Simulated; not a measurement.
# Ca2Se3: a trial structure relaxed, part 3 of 4

Aim: relax Ca2Se3 from this start, tetradymite type (R-3m, No. 166), and see where it ends.

DFT PBE, scalar-relativistic, plane waves, PAW. Earlier steps stand in the parts before.

## 4. The relaxation

input.yaml

```yaml
crystal:
  lattice:
    - [2.0953009248, 1.2097225529, 9.0953713671]
    - [-2.0953009248, 1.2097225529, 9.0953713671]
    - [0.0, -2.4194451059, 9.0953713671]
  atoms:
    - { symbol: Ca, position: [0.3969493735, 0.3969493735, 0.3969493735] }
    - { symbol: Ca, position: [0.6030506265, 0.6030506265, 0.6030506265] }
    - { symbol: Se, position: [0.0, 0.0, 0.0] }
    - { symbol: Se, position: [0.2074656233, 0.2074656233, 0.2074656233] }
    - { symbol: Se, position: [0.7925343767, 0.7925343767, 0.7925343767] }
basis:
  ecutwfc: 420
kpoints:
  mp_grid: { grid: [12, 12, 12] }
hamiltonian:
  xc: pbe
scf:
  occupations: { method: gaussian, width: 0.1 }
output:
  forces: true
  stress: true
  eigenvalues: true
relax:
  adjacent_minimum: "off"
  f_tol: 0.01
  max_steps: 80
  cell: { stress_tol: 0.05 }
```

Run with:

```console
$ dft run input.yaml --threads 1 --pin off --max-ram 2560MiB --backend cpu --events-out ev --progress --plain --runs-dir out
```

The program printed:

```text
Warning: RAYON_NUM_THREADS=1 ignored (pool sized by the plan → 1); use --threads N
basis.fft_grid_basis auto: the FFT boxes are laid along the combinations [[1, 0, -1], [0, 1, -1], [0, 0, 1]] of the cell's own vectors, 4.191, 4.191 and 9.412 Å long. The dense box has 30×30×64 points. Along the cell's own vectors, as sized, it would have 64×64×64, 4.55 times as many. Of the 12 symmetry operations that the crystal satisfies within crystal.symmetry.tolerance (time reversal apart; of a slab, those that keep its plane) the dense box along the cell's own vectors carries 12, and the one as laid loses 8 of those. basis.fft_grid_basis: typed keeps the cell's own vectors: state it where this run's energies or levels are differenced outside the engine with another run's, or held beside a run that keeps those vectors.
Engine: dft, aarch64-unknown-linux-gnu
Pseudopotentials: kind: paw
Pseudopotential: Ca, paw, valence charge 10, recommended cutoff 420 eV (normal), Ca.paw
Pseudopotential: Se, paw, valence charge 16, recommended cutoff 420 eV (normal), Se.paw
Functional definition: PBE
  parameter kappa = 0.804
  parameter beta = 0.06672455060314922
  exchange = pbe_x(kappa = kappa, mu = beta*pi^2/3)
  correlation = pbe_c(beta = beta)
Crystal: 5 atoms, lattice volume = 138.326 Å³
Basis set: ecut = 420 eV, 2659 PW (Γ), FFT grids on a1−a3, a2−a3, a3, exchange–correlation on 60×60×128 points (8 copies of the dense FFT grid, shifted against one another)
Bands: 41, of which v1, the nominal top of the filled ones, is band 34 counted from 1 (33 counted from 0)
Symmetry: 12 space group operations
Space group: R-3m (ITA 166), of the structure as read, at distance tolerance 5.2e-5 Å
k-points: 189 of 1728
Non-local potential: Ca, projectors of the file, l = 0: 3, l = 1: 2, l = 2: 2
Non-local potential: Se, projectors of the file, l = 0: 2, l = 1: 2, l = 2: 3, l = 3: 1
PAW form: soft (Blöchl's): semilocal exchange-correlation on the pseudo side does not see the compensation charge
PAW one-centre angular grid: Ca, 110 points (default); XC on 64 Gauss nodes
PAW one-centre angular grid: Se, 590 points (default); XC on 64 Gauss nodes
Initial density: superposition of atomic densities (neutral atoms: chi_scale 0, normalization atom), corrected by the library's trained network
Initial wavefunctions: pseudopotential atomic-orbital guess
Functional: x = pbe(κ = 0.804, μ = 0.2195149727645171), c = pbe(β = 0.06672455060314922)
SCF iter   1: F=—  HF=-20046.720291 eV  |F-HF|=—  |Δ(HF+E_count)|=         —  Δρ=1.35e-3  dr2=7.62e-3  ethr=1.77e-3  ⟨swp⟩=8.4  Hψ=36622  notcnv=0  defer=149
preconditioner: auto → LDOS  [metal: Δε(μ)=0.002 eV  Ē_g=8.190 eV  σ=0.100 eV  W_gap=0.01  n_scr=36 (ndim 8)  ℏωp=14.8 eV  f_vac=0.015  D(μ)=11.29/eV (n_scr^D=142)  β→1.0]
SCF iter   2: F=—  HF=-20046.719559 eV  |F-HF|=—  |Δ(HF+E_count)|=   7.32e-4  Δρ=7.98e-4  dr2=2.87e-3  ethr=1.12e-5  ⟨swp⟩=2.0  Hψ=11102  notcnv=0  defer=187
SCF iter   3: F=—  HF=-20046.719298 eV  |F-HF|=—  |Δ(HF+E_count)|=   2.61e-4  Δρ=5.50e-4  dr2=1.12e-3  ethr=4.22e-6  ⟨swp⟩=2.0  Hψ=11794  notcnv=0  defer=187
SCF iter   4: F=—  HF=-20046.719055 eV  |F-HF|=—  |Δ(HF+E_count)|=   2.43e-4  Δρ=1.90e-4  dr2=1.88e-4  ethr=1.65e-6  ⟨swp⟩=2.0  Hψ=12008  notcnv=0  defer=187
SCF iter   5: F=—  HF=-20046.719028 eV  |F-HF|=—  |Δ(HF+E_count)|=   2.67e-5  Δρ=1.07e-4  dr2=4.07e-5  ethr=2.77e-7  ⟨swp⟩=2.0  Hψ=8416  notcnv=0  defer=187
SCF iter   6: F=—  HF=-20046.719007 eV  |F-HF|=—  |Δ(HF+E_count)|=   2.07e-5  Δρ=4.99e-5  dr2=5.46e-6  ethr=5.98e-8  ⟨swp⟩=2.0  Hψ=9018  notcnv=0  defer=187
SCF iter   7: F=—  HF=-20046.719007 eV  |F-HF|=—  |Δ(HF+E_count)|=   3.71e-8  Δρ=1.66e-5  dr2=5.24e-7  ethr=8.03e-9  ⟨swp⟩=2.0  Hψ=10771  notcnv=0  defer=187
SCF iter   8: F=-20046.719007 eV  HF=-20046.719007 eV  |F-HF|=2.18e-8  |Δ(HF+E_count)|=   9.91e-9  Δρ=5.99e-6  dr2=5.86e-8  ethr=1.47e-10  ⟨swp⟩=8.1  Hψ=35707  notcnv=0
SCF 1 converged in 8 iterations: F = -20046.719007 eV  dr2 = 5.86e-8
relax step   1: F+E_penalty+E_count = -20046.71900745 eV  Δ(F+E_penalty+E_count) = +0.000e0 eV  max|allowed force component| = 2.565e-2 eV/Å  Δτ_max = 0.0000 Å  P = -0.006 GPa  Ω = 138.326 Å³  (8 SCF iters, dr2 threshold 1.00e-7 eV, accepted)
Crystal: 5 atoms, lattice volume = 138.388 Å³
Basis set: ecut = 420 eV, 2641 PW (Γ), FFT grids on a1−a3, a2−a3, a3, exchange–correlation on 60×60×128 points (8 copies of the dense FFT grid, shifted against one another)
Initial density: handed on by an earlier stage of this run
Initial wavefunctions: those handed on with the density
iter 1 solved again at ethr=4.66e-6 eV; its pass at ethr=3.10e-3 eV (dr2=3.17e-3 eV) is discarded
SCF iter   1: F=—  HF=-20046.720674 eV  |F-HF|=—  |Δ(HF+E_count)|=         —  Δρ=9.66e-4  dr2=3.08e-3  ethr=4.66e-6  ⟨swp⟩=3.0  Hψ=35654  notcnv=0
preconditioner: auto → LDOS  [metal: Δε(μ)=0.001 eV  Ē_g=8.190 eV  σ=0.100 eV  W_gap=0.01  n_scr=36 (ndim 8)  ℏωp=14.8 eV  f_vac=0.014  D(μ)=11.46/eV (n_scr^D=142)  β→1.0]
SCF iter   2: F=—  HF=-20046.720410 eV  |F-HF|=—  |Δ(HF+E_count)|=   2.64e-4  Δρ=8.35e-4  dr2=1.13e-3  ethr=4.53e-6  ⟨swp⟩=2.0  Hψ=11000  notcnv=0
SCF iter   3: F=—  HF=-20046.720169 eV  |F-HF|=—  |Δ(HF+E_count)|=   2.42e-4  Δρ=2.40e-4  dr2=4.03e-4  ethr=1.66e-6  ⟨swp⟩=2.0  Hψ=11030  notcnv=0
SCF iter   4: F=—  HF=-20046.720113 eV  |F-HF|=—  |Δ(HF+E_count)|=   5.59e-5  Δρ=1.43e-4  dr2=1.41e-4  ethr=5.92e-7  ⟨swp⟩=2.1  Hψ=10116  notcnv=0
SCF iter   5: F=—  HF=-20046.720089 eV  |F-HF|=—  |Δ(HF+E_count)|=   2.40e-5  Δρ=6.35e-5  dr2=1.59e-5  ethr=2.08e-7  ⟨swp⟩=2.0  Hψ=9050  notcnv=0
SCF iter   6: F=—  HF=-20046.720073 eV  |F-HF|=—  |Δ(HF+E_count)|=   1.54e-5  Δρ=3.05e-5  dr2=2.45e-6  ethr=2.33e-8  ⟨swp⟩=2.1  Hψ=12332  notcnv=0
SCF iter   7: F=—  HF=-20046.720073 eV  |F-HF|=—  |Δ(HF+E_count)|=   3.42e-7  Δρ=1.09e-5  dr2=2.87e-7  ethr=3.61e-9  ⟨swp⟩=2.0  Hψ=14181  notcnv=0
SCF iter   8: F=-20046.720073 eV  HF=-20046.720073 eV  |F-HF|=4.26e-10  |Δ(HF+E_count)|=   4.30e-8  Δρ=3.20e-6  dr2=1.85e-8  ethr=9.04e-11  ⟨swp⟩=6.1  Hψ=33981  notcnv=0
SCF 2 converged in 8 iterations: F = -20046.720073 eV  dr2 = 1.85e-8
relax step   2: F+E_penalty+E_count = -20046.72007295 eV  Δ(F+E_penalty+E_count) = -1.065e-3 eV  max|allowed force component| = 2.256e-2 eV/Å  Δτ_max = 0.0064 Å  P = +0.003 GPa  Ω = 138.388 Å³  energy of the carried Pulay correction = -2.501e-6 eV  (8 SCF iters, dr2 threshold 6.15e-8 eV, accepted)
Crystal: 5 atoms, lattice volume = 138.958 Å³
Basis set: ecut = 420 eV, 2651 PW (Γ), FFT grids on a1−a3, a2−a3, a3, exchange–correlation on 60×60×128 points (8 copies of the dense FFT grid, shifted against one another)
iter 1 solved again at ethr=3.74e-4 eV; its pass at ethr=3.10e-3 eV (dr2=2.54e-1 eV) is discarded
SCF iter   1: F=—  HF=-20046.788893 eV  |F-HF|=—  |Δ(HF+E_count)|=         —  Δρ=8.10e-3  dr2=2.53e-1  ethr=3.74e-4  ⟨swp⟩=2.3  Hψ=51289  notcnv=0
preconditioner: auto → LDOS  [metal: Δε(μ)=0.002 eV  Ē_g=8.218 eV  σ=0.100 eV  W_gap=0.01  n_scr=36 (ndim 8)  ℏωp=14.8 eV  f_vac=0.014  D(μ)=9.55/eV (n_scr^D=104)  β→1.0]
SCF iter   2: F=—  HF=-20046.765491 eV  |F-HF|=—  |Δ(HF+E_count)|=   2.34e-2  Δρ=5.48e-3  dr2=8.09e-2  ethr=3.73e-4  ⟨swp⟩=2.3  Hψ=12314  notcnv=0
SCF iter   3: F=—  HF=-20046.755502 eV  |F-HF|=—  |Δ(HF+E_count)|=   9.99e-3  Δρ=2.70e-3  dr2=4.87e-2  ethr=1.19e-4  ⟨swp⟩=2.0  Hψ=8931  notcnv=0
SCF iter   4: F=—  HF=-20046.747160 eV  |F-HF|=—  |Δ(HF+E_count)|=   8.34e-3  Δρ=1.08e-3  dr2=4.95e-3  ethr=7.17e-5  ⟨swp⟩=2.0  Hψ=9978  notcnv=0
SCF iter   5: F=—  HF=-20046.746428 eV  |F-HF|=—  |Δ(HF+E_count)|=   7.32e-4  Δρ=4.83e-4  dr2=7.14e-4  ethr=7.28e-6  ⟨swp⟩=2.4  Hψ=12742  notcnv=0  defer=4
SCF iter   6: F=—  HF=-20046.746551 eV  |F-HF|=—  |Δ(HF+E_count)|=   1.23e-4  Δρ=2.01e-4  dr2=7.58e-5  ethr=1.05e-6  ⟨swp⟩=2.3  Hψ=13120  notcnv=0  defer=4
SCF iter   7: F=—  HF=-20046.746545 eV  |F-HF|=—  |Δ(HF+E_count)|=   5.45e-6  Δρ=1.03e-4  dr2=2.64e-5  ethr=1.11e-7  ⟨swp⟩=2.0  Hψ=13947  notcnv=0  defer=4
SCF iter   8: F=—  HF=-20046.746543 eV  |F-HF|=—  |Δ(HF+E_count)|=   1.88e-6  Δρ=3.94e-5  dr2=3.70e-6  ethr=3.88e-8  ⟨swp⟩=2.1  Hψ=12477  notcnv=0  defer=5
SCF iter   9: F=—  HF=-20046.746544 eV  |F-HF|=—  |Δ(HF+E_count)|=   7.32e-7  Δρ=1.48e-5  dr2=6.05e-7  ethr=5.44e-9  ⟨swp⟩=2.0  Hψ=13842  notcnv=0  defer=5
SCF iter  10: F=-20046.746544 eV  HF=-20046.746544 eV  |F-HF|=1.28e-8  |Δ(HF+E_count)|=   1.82e-7  Δρ=5.20e-6  dr2=3.90e-8  ethr=8.64e-11  ⟨swp⟩=9.9  Hψ=49173  notcnv=0
SCF 3 converged in 10 iterations: F = -20046.746544 eV  dr2 = 3.90e-8
relax step   3: F+E_penalty+E_count = -20046.74654387 eV  Δ(F+E_penalty+E_count) = -2.647e-2 eV  max|allowed force component| = 1.147e-1 eV/Å  Δτ_max = 0.0444 Å  P = +0.095 GPa  Ω = 138.958 Å³  energy of the carried Pulay correction = -2.553e-5 eV  (10 SCF iters, dr2 threshold 5.87e-8 eV, accepted)
[... 14 lines left out ...]
relax step   4: F+E_penalty+E_count = -20046.80312474 eV  Δ(F+E_penalty+E_count) = -5.658e-2 eV  max|allowed force component| = 8.273e-2 eV/Å  Δτ_max = 0.0728 Å  P = -0.035 GPa  Ω = 139.672 Å³  energy of the carried Pulay correction = -5.426e-5 eV  (9 SCF iters, dr2 threshold 5.00e-7 eV, accepted)
[... 13 lines left out ...]
relax step   5: F+E_penalty+E_count = -20046.80917512 eV  Δ(F+E_penalty+E_count) = -6.050e-3 eV  max|allowed force component| = 4.847e-2 eV/Å  Δτ_max = 0.0723 Å  P = -0.026 GPa  Ω = 138.990 Å³  energy of the carried Pulay correction = -2.684e-5 eV  (8 SCF iters, dr2 threshold 4.28e-7 eV, accepted)
[... 12 lines left out ...]
relax step   6: F+E_penalty+E_count = -20046.81511807 eV  Δ(F+E_penalty+E_count) = -5.943e-3 eV  max|allowed force component| = 3.862e-2 eV/Å  Δτ_max = 0.0198 Å  P = +0.065 GPa  Ω = 139.690 Å³  energy of the carried Pulay correction = -5.499e-5 eV  (7 SCF iters, dr2 threshold 3.13e-7 eV, accepted)
[... 12 lines left out ...]
relax step   7: F+E_penalty+E_count = -20046.81556515 eV  Δ(F+E_penalty+E_count) = -4.471e-4 eV  max|allowed force component| = 2.511e-2 eV/Å  Δτ_max = 0.0188 Å  P = -0.023 GPa  Ω = 139.455 Å³  energy of the carried Pulay correction = -4.553e-5 eV  (8 SCF iters, dr2 threshold 9.32e-8 eV, accepted)
[... 11 lines left out ...]
relax step   8: F+E_penalty+E_count = -20046.81583330 eV  Δ(F+E_penalty+E_count) = -2.681e-4 eV  max|allowed force component| = 1.115e-3 eV/Å  Δτ_max = 0.0090 Å  P = +0.001 GPa  Ω = 139.542 Å³  energy of the carried Pulay correction = -4.904e-5 eV  (7 SCF iters, dr2 threshold 3.94e-8 eV, accepted)
Basis set: ecut = 420 eV, 2739 PW (Γ), FFT grids on a1−a3, a2−a3, a3, exchange–correlation on 64×64×120 points (8 copies of the dense FFT grid, shifted against one another)
Initial wavefunctions: pseudopotential atomic-orbital guess (no wavefunctions were taken with the density)
iter 1 solved again at ethr=2.69e-7 eV; its pass at ethr=3.10e-3 eV (dr2=1.83e-4 eV) is discarded
SCF iter   1: F=—  HF=-20046.799365 eV  |F-HF|=—  |Δ(HF+E_count)|=         —  Δρ=8.59e-4  dr2=2.95e-5  ethr=2.69e-7  ⟨swp⟩=3.0  Hψ=53672  notcnv=0
preconditioner: auto → LDOS  [metal: Δε(μ)=0.003 eV  Ē_g=8.118 eV  σ=0.100 eV  W_gap=0.02  n_scr=30 (ndim 8)  ℏωp=14.7 eV  f_vac=0.025  D(μ)=6.40/eV (n_scr^D=48)  β→1.0]
SCF iter   2: F=—  HF=-20046.816031 eV  |F-HF|=—  |Δ(HF+E_count)|=   1.67e-2  Δρ=4.14e-5  dr2=4.51e-6  ethr=4.33e-8  ⟨swp⟩=2.1  Hψ=12013  notcnv=0
SCF iter   3: F=—  HF=-20046.816030 eV  |F-HF|=—  |Δ(HF+E_count)|=   1.68e-6  Δρ=1.83e-5  dr2=4.38e-7  ethr=6.64e-9  ⟨swp⟩=2.0  Hψ=14226  notcnv=0
SCF iter   4: F=—  HF=-20046.816032 eV  |F-HF|=—  |Δ(HF+E_count)|=   2.36e-6  Δρ=8.04e-6  dr2=1.84e-7  ethr=6.44e-10  ⟨swp⟩=2.0  Hψ=14217  notcnv=0
SCF iter   5: F=—  HF=-20046.816032 eV  |F-HF|=—  |Δ(HF+E_count)|=   1.81e-8  Δρ=2.06e-6  dr2=6.34e-9  ethr=2.70e-10  ⟨swp⟩=2.0  Hψ=14229  notcnv=0
SCF iter   6: F=—  HF=-20046.816032 eV  |F-HF|=—  |Δ(HF+E_count)|=   1.55e-8  Δρ=7.64e-7  dr2=1.78e-9  ethr=9.32e-12  ⟨swp⟩=2.0  Hψ=10223  notcnv=0
SCF iter   7: F=—  HF=-20046.816032 eV  |F-HF|=—  |Δ(HF+E_count)|=  1.96e-10  Δρ=3.14e-7  dr2=3.70e-10  ethr=2.62e-12  ⟨swp⟩=2.5  Hψ=10987  notcnv=0
SCF iter   8: F=—  HF=-20046.816032 eV  |F-HF|=—  |Δ(HF+E_count)|=  3.27e-11  Δρ=1.56e-7  dr2=1.30e-10  ethr=1.00e-12  ⟨swp⟩=2.0  Hψ=8978  notcnv=0
SCF iter   9: F=-20046.816032 eV  HF=-20046.816032 eV  |F-HF|=3.64e-12  |Δ(HF+E_count)|=  1.82e-11  Δρ=5.94e-8  dr2=1.31e-11  ethr=1.00e-12  ⟨swp⟩=4.1  Hψ=27714  notcnv=0
SCF 9 converged in 9 iterations: F = -20046.816032 eV  dr2 = 1.31e-11
relax step   9: F+E_penalty+E_count = -20046.81603212 eV  Δ(F+E_penalty+E_count) = -1.988e-4 eV  max|allowed force component| = 1.132e-3 eV/Å  Δτ_max = 0.0000 Å  P = +0.004 GPa  Ω = 139.542 Å³  stress off target by 8.98e-3 GPa  SCF on the basis re-selected at this cell (its energy is not comparable with the rows above)  (9 SCF iters)
basis re-selected at this cell: Δ(F+E_penalty+E_count) = -1.988e-4 eV, ΔP = +0.003 GPa vs the last step (what re-selecting the basis moved, of the pressure what is left beyond the Pulay correction that the steps carried, after the strain that the cell walked since its last selection, with what the two solves' SCF thresholds leave and, on support functions, any second-order correction that the steps lacked; it is no measure of the basis error at this ecutwfc). The dense FFT grid was sized anew with the basis: this SCF ran on 32×32×60 points, the steps before it on 30×30×64, so part of this shift can come from that change (see relax.cell in the input reference). This SCF's stress stands 8.98e-3 GPa from its target on what of the cell is left free (relax.cell.stress_tol is 5.00e-2 GPa) and its largest allowed force component is 1.13e-3 eV/Å (relax.f_tol is 1.00e-2 eV/Å): within both
SCF converged after 9 iterations
Free energy (F): -20046.816032 eV
Harris-Foulkes:  -20046.816032 eV  (|F-HF|=3.64e-12)
Internal energy: -20046.784028 eV  (E = F + TS)
E sigma→0 (E₀):  -20046.800030 eV
Entropy (-TS):   -0.032004 eV (-6.401 meV/atom)
Fermi energy:    6.236049 eV
--- Per-component energies (eV) ---
  E_band       = -1476.394546
  E_kinetic    = 911.473539
  E_local      = -9091.043582  (includes V_loc(G=0)·N_el)
  E_nonlocal   = -1660.894131
  E_hartree    = 4236.486057
  E_xc         = -587.461446
  E_vxc        = -637.284224  (∫ρ·V_xc dr)
  E_paw        = -7450.171716  (= ΣΔE_a)
  E_vpaw       = 528.383567  (= ΣTr[D̂ρ^β])
  E_aug_tail   = -0.001795  (compensation charges beyond the density's cutoff)
  E_ewald      = -6405.170953
  E_smearing   = -0.032004  (= −TS)
  E_closure    = -0.000000  (closes the sum)
  Σ components = -20046.816032   (vs F -20046.816032, Δ=0.00e0)
--- Forces (eV/Å), atoms counted from 1 ---
  atom   1  Ca    -0.00000000    -0.00000000     0.00068471
  atom   2  Ca     0.00000000     0.00000000    -0.00068471
  atom   3  Se     0.00000000     0.00000000     0.00000000
  atom   4  Se    -0.00000000    -0.00000000     0.00113169
  atom   5  Se     0.00000000     0.00000000    -0.00113169
  max |Σ_I F_I| component: 2.31e-18 eV/Å
--- Stress (GPa, compression-positive) ---
        0.008976       0.000000       0.000000
        0.000000       0.008976       0.000000
        0.000000       0.000000      -0.006543
  P = ⅓ Tr σ = 0.0038 GPa (0.038 kbar)
--- Band table (eV; the first three rows and the last of 189) ---
  k-point 0: bands = ["-40.2934", "-40.2841", "-40.2841", "-40.2766", "-40.2762", "-40.2487", "-40.2487", "-40.2411", "-40.2411", "-40.2400", "-40.2400", "-40.1319", "-40.1319", "-40.1318", "-40.1318", "-33.7538", "-33.7501", "-14.8551", "-14.8036", "-14.7509", "-14.7509", "-14.7450", "-14.7450", "-5.9642", "-5.2168", "-4.8201", "3.8023", "4.2135", "4.5574", "4.5574", "4.9464", "4.9464", "6.1169", "6.1169", "6.9329", "9.2262", "10.0275", "10.0275", "10.7624", "10.7624", "10.8861"]
  k-point 1: bands = ["-40.2934", "-40.2841", "-40.2841", "-40.2766", "-40.2762", "-40.2487", "-40.2487", "-40.2411", "-40.2411", "-40.2400", "-40.2400", "-40.1319", "-40.1319", "-40.1317", "-40.1317", "-33.7536", "-33.7501", "-14.8536", "-14.8041", "-14.7538", "-14.7520", "-14.7482", "-14.7452", "-5.9311", "-5.2215", "-4.8180", "3.7150", "4.0171", "4.5457", "4.7831", "4.9496", "5.0246", "5.9053", "6.0776", "6.8180", "9.3894", "9.9834", "10.1066", "10.6392", "10.7939", "11.0587"]
  k-point 2: bands = ["-40.2934", "-40.2841", "-40.2841", "-40.2766", "-40.2762", "-40.2487", "-40.2487", "-40.2411", "-40.2410", "-40.2401", "-40.2400", "-40.1319", "-40.1319", "-40.1317", "-40.1317", "-33.7531", "-33.7499", "-14.8494", "-14.8060", "-14.7623", "-14.7564", "-14.7546", "-14.7459", "-5.8368", "-5.2338", "-4.8162", "3.5434", "3.7656", "4.5201", "4.9010", "4.9438", "5.2502", "5.5846", "5.9892", "6.5374", "9.4423", "10.1795", "10.2997", "10.7610", "10.9350", "11.2571"]
  k-point 188: bands = ["-40.2934", "-40.2841", "-40.2841", "-40.2766", "-40.2762", "-40.2487", "-40.2487", "-40.2411", "-40.2411", "-40.2400", "-40.2400", "-40.1319", "-40.1319", "-40.1318", "-40.1318", "-33.7536", "-33.7503", "-14.8490", "-14.8098", "-14.7514", "-14.7514", "-14.7445", "-14.7445", "-5.6889", "-5.6872", "-4.6120", "3.3258", "4.3730", "4.3730", "5.5518", "5.5579", "5.5579", "5.6486", "5.6486", "5.6623", "9.5599", "9.7804", "9.7804", "10.8991", "11.1804", "11.1804"]
--- Relaxed structure (8 steps of the walk, 8 accepted, 1 SCFs on fresh bases) ---
  F+E_penalty+E_count = -20046.81603212 eV   max|allowed force component| = 1.132e-3 eV/Å   (the final SCF, on the basis selected at the relaxed cell)
  cell:  # Å, volume = 139.5419 Å³
    - [2.254713719850438, 1.3017595730866727, 7.92375801155365]
    - [-2.254713719850438, 1.3017595730866727, 7.92375801155365]
    - [1.131241631313003e-33, -2.603519146216904, 7.923758011546494]
  atoms:
    - { symbol: Ca, position: [0.40127391619873704, 0.40127391619873704, 0.40127391619873704] }
    - { symbol: Ca, position: [0.598726083801263, 0.598726083801263, 0.5987260838012629] }
    - { symbol: Se, position: [-1.5893830370537304e-20, -1.58938303705374e-20, -1.5893830370208885e-20] }
    - { symbol: Se, position: [0.2137946986835393, 0.2137946986835393, 0.2137946986835393] }
    - { symbol: Se, position: [0.7862053013164606, 0.7862053013164606, 0.7862053013164606] }
```

It took 9.8 min on 1 thread of Arm Neoverse V2, shared host; peak memory 0.92 GiB.

The steps of the relaxation:

| step | E - E(step 1) (eV/cell) | largest force component (eV/Å) | pressure (GPa) | volume (Å³) |
| --- | --- | --- | --- | --- |
| 1 | 0.0000 | 0.0256 | -0.01 | 138.33 |
| 2 | -0.0011 | 0.0226 | 0.00 | 138.39 |
| 3 | -0.0275 | 0.1147 | 0.10 | 138.96 |
| 4 | -0.0841 | 0.0827 | -0.04 | 139.67 |
| 5 | -0.0902 | 0.0485 | -0.03 | 138.99 |
| 6 | -0.0961 | 0.0386 | 0.07 | 139.69 |
| 7 | -0.0966 | 0.0251 | -0.02 | 139.45 |
| 8 | -0.0968 | 0.0011 | 0.00 | 139.54 |
| 9 | -0.0970 | 0.0011 | 0.00 | 139.54 |

Step 1 is the start. Step 9 repeats the geometry before it on a plane-wave basis chosen anew for that cell, so its energy need not be comparable with the rows above.

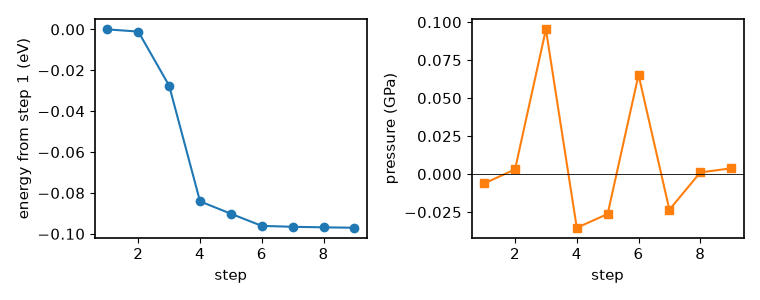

Energy and pressure along the relaxation.

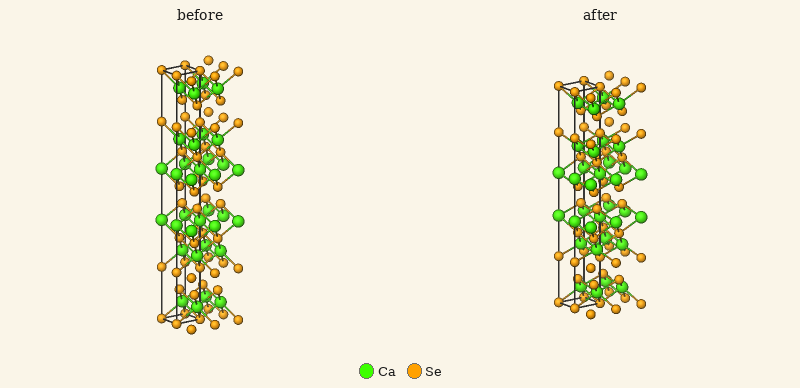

The structure before (left) and after (right) the relaxation, drawn at the same scale.

Lengths and angles in the start's conventional setting:

|  | before | after | change |
| --- | --- | --- | --- |
| a (Å) | 4.191 | 4.509 | +7.6 % |
| b (Å) | 4.191 | 4.509 | +7.6 % |
| c (Å) | 27.286 | 23.771 | -12.9 % |
| volume (Å³/atom) | 27.67 | 27.91 | +0.9 % |
| shortest distance (Å) | 2.956 | 2.878 | -2.6 % |
| space group (0.01 Å) | R-3m | R-3m | same |

Forces and stress were held to the start's 12 operations: a distortion of lower symmetry was not tested.

(Part 3 of 4 ends here.)
